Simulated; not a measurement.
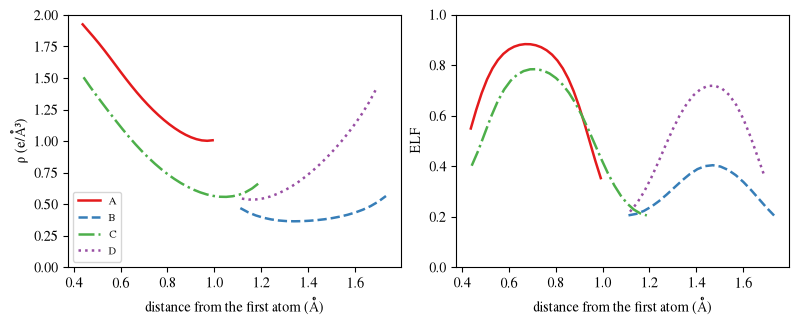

CH2AgBrGe. Electron density and ELF along straight lines between neighbouring atoms. The curves leave out the atomic cores.

Geometry: PBE0-D3(BJ)/def2-SVP; core potentials replace the inner electrons of Ag.

Level of theory: isolated molecule in a Gaussian basis; Kohn-Sham density functional theory, functional PBE0.

```yaml
atoms:
  - { symbol: C, position_ang: [-0.9188, 0.8744, 1.5144] }
  - { symbol: Ag, position_ang: [0.3541, -0.3026, 0.1413] }
  - { symbol: Br, position_ang: [1.5901, -1.8511, -1.2398] }
  - { symbol: Ge, position_ang: [0.0596, 2.2272, 0.7256] }
  - { symbol: H, position_ang: [-1.9598, 0.6671, 1.2198] }
  - { symbol: H, position_ang: [-0.6903, 0.5123, 2.5294] }
```

**Which curve belongs to which contact (Ag–Br, Ag–Ge, C–Ag and C–Ge)? The first atom named is at distance zero.**

Curve A: C–Ge (1.85 Å): the density is about 1 e/Å³ at the midpoint; the ELF peaks at about 0.90 in the valence shell of C, 0.7 Å from its nucleus, and is about 0.55 at the midpoint. Curve B: Ag–Ge (2.61 Å): the density is about 0.37 e/Å³ at the midpoint; the ELF is about 0.30 at the midpoint. Curve C: C–Ag (2.21 Å): the density is about 0.57 e/Å³ at the midpoint; the ELF peaks at about 0.80 in the valence shell of C, 0.7 Å from its nucleus, and is about 0.25 at the midpoint. Curve D: Ag–Br (2.42 Å): ρ at the midpoint is about 0.54 e/Å³; the ELF peaks at about 0.70 in the valence shell of Br, 0.9 Å from its nucleus, and is about 0.35 at the midpoint.

The run behind this (6 atoms in its input) took 11 s on 2 threads of Arm Neoverse V1. Launch command: `dft run input.yaml --threads 2 --pin off --max-ram 4350MiB --events-out events.jsonl --progress --plain --runs-dir runs`. The host was shared with other jobs. The program was a development build.
